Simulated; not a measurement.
# Pt²⁺ in [Xe] 4f14 5d6 6p2: an all-electron calculation

What are the levels of the platinum ion Pt2+, how large are its shells, and how does its energy divide?

The numbers are computed with a radial shooting solver on a logarithmic mesh, Libxc functionals (scalar-relativistic Kohn-Sham, PBE, spin-polarised, spherical densities, point nucleus; open shells are filled with parallel spins first), except any that are marked as measured or tabulated.

## 1. The atom as given

* element: platinum (Z = 78)
* charge: +2
* electrons: 76
* configuration: [Xe] 4f14 5d6 6p2

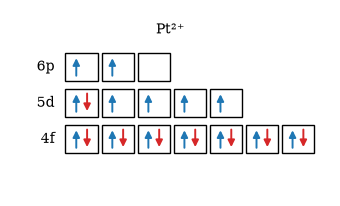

Occupation of the outer shells (arrows by Hund's rule).

In the logs a row gives level, spin channel, occupation and eigenvalue; Etot, Ekin, Encl (electron-nucleus), Eh (Hartree) and Exc are energies, all in hartree; err is the last residual, it the number of iterations.

## 2. Self-consistent calculation

Settings of this run:

```text
Z 78
configuration [Xe] 4f14 5d6 6p2
relativity scalar-relativistic
functional pbe,pbe
spin polarised
nucleus point
c 137.035999084
```

The program printed:

```text
1s      1   1.0000       -2883.74774809
2s      1   1.0000        -507.55823734
2p      1   3.0000        -439.96029622
3s      1   1.0000        -120.11108314
3p      1   3.0000        -100.43018246
3d      1   5.0000         -79.11207689
4s      1   1.0000         -26.72592535
4p      1   3.0000         -20.27263462
4d      1   5.0000         -12.44235200
4f      1   7.0000          -3.74328312
5s      1   1.0000          -4.92218573
5p      1   3.0000          -3.22357313
5d      1   5.0000          -1.29166802
6p      1   2.0000          -0.68032040
1s      2   1.0000       -2883.74675701
2s      2   1.0000        -507.54629689
2p      2   3.0000        -439.95014815
3s      2   1.0000        -120.10625017
3p      2   3.0000        -100.42471887
3d      2   5.0000         -79.10311294
4s      2   1.0000         -26.71368497
4p      2   3.0000         -20.26110908
4d      2   5.0000         -12.42888230
4f      2   7.0000          -3.72307906
5s      2   1.0000          -4.83455419
5p      2   3.0000          -3.11515305
5d      2   1.0000          -1.16224522
6p      2   0.0000          -0.57959341
Etot -18411.602569230094
Ekin 20539.99584944517
Encl -45673.464881640626
Eh 7075.030058611033
Exc -353.1635956456704
err 9.903869222780053e-09
it 15
```

## 3. Shells

Sizes of the orbitals, from the radial functions (bohr):

```tsv
level	occupation	energy (eV)	<r>	outermost maximum (interpolated)	90 % within	nodes
1s up	1	-78471	0.01714	0.0106	0.0313	0
1s down	1	-78471	0.01714	0.0106	0.0313	0
2s up	1	-13811.4	0.07234	0.0612	0.112	1
2s down	1	-13811.0	0.07234	0.0612	0.112	1
2p up	3	-11971.9	0.06523	0.0506	0.106	0
2p down	3	-11971.7	0.06523	0.0506	0.106	0
3s up	1	-3268.4	0.1871	0.173	0.274	2
3s down	1	-3268.3	0.1871	0.173	0.274	2
3p up	3	-2732.8	0.1882	0.172	0.281	1
3p down	3	-2732.7	0.1882	0.172	0.281	1
3d up	5	-2152.7	0.1704	0.140	0.264	0
3d down	5	-2152.5	0.1704	0.140	0.264	0
4s up	1	-727.25	0.4150	0.390	0.595	3
4s down	1	-726.92	0.4150	0.390	0.595	3
4p up	3	-551.65	0.4419	0.410	0.641	2
4p down	3	-551.33	0.4419	0.410	0.641	2
4d up	5	-338.57	0.4683	0.418	0.699	1
4d down	5	-338.21	0.4680	0.418	0.699	1
5s up	1	-133.94	0.9488	0.869	1.35	4
5s down	1	-131.55	0.9435	0.866	1.35	4
4f up	7	-101.86	0.5163	0.385	0.834	0
4f down	7	-101.31	0.5141	0.385	0.829	0
5p up	3	-87.718	1.089	0.976	1.57	3
5p down	3	-84.768	1.082	0.970	1.56	3
5d up	5	-35.148	1.465	1.22	2.21	2
5d down	1	-31.626	1.465	1.21	2.22	2
6p up	2	-18.512	2.868	2.56	4.13	4
6p down	0	-15.772	2.925	2.60	4.22	4
```

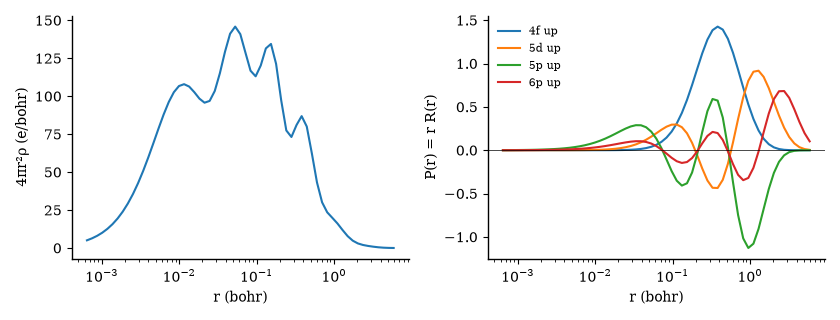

Left: shells in the radial density. Right: radial functions of the outer levels.

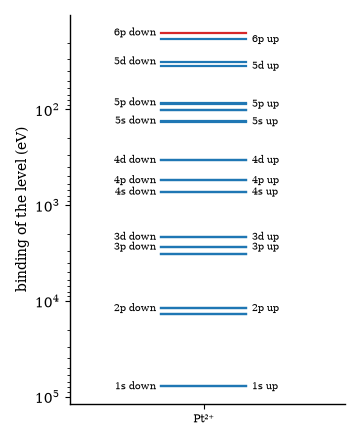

Level scheme on a logarithmic scale; filled levels blue, empty ones red.

Slater integrals of the outer shells (eV):

```tsv
integral	shells	value
F0	6p, 6p	8.540
F2	6p, 6p	4.691
F0	6p, 5d	10.336
F2	6p, 5d	3.576
G1	6p, 5d	1.559
G3	6p, 5d	1.310
F0	6p, 5p	10.720
F2	6p, 5p	2.690
G0	6p, 5p	0.491
G2	6p, 5p	0.671
```

X-ray form factor f at sin θ/λ (1/Å): 0.05: 75.06, 0.15: 69.26, 0.25: 62.07, 0.4: 52.08, 0.6: 41.59, 1: 27.88, 1.5: 18.59.

## 4. What came out

| quantity | value |
| --- | --- |
| total energy | -18411.6026 hartree |
| exchange-correlation share of it | 1.92 % |
| −T/E | 1.1156 |
| highest occupied level | 6p up, -18.512 eV |
| most extended occupied level | 6p up, <r> = 2.87 bohr |
| radius at density 0.001 e/bohr³ | 4.31 bohr |
| maxima of the radial density | 4 |

What this shows: 6 principal shells are occupied and 4 maxima appear in the radial density; where shells overlap, one shows as a shoulder or not at all. Relativity lifts −T/E to 1.116. This is not the tabulated ground configuration, so its levels and sizes aren't those of the ground state, and no measured value stands beside it.

Time and hardware: the run behind this took 0.33 s of wall time on one thread (processor not recorded).
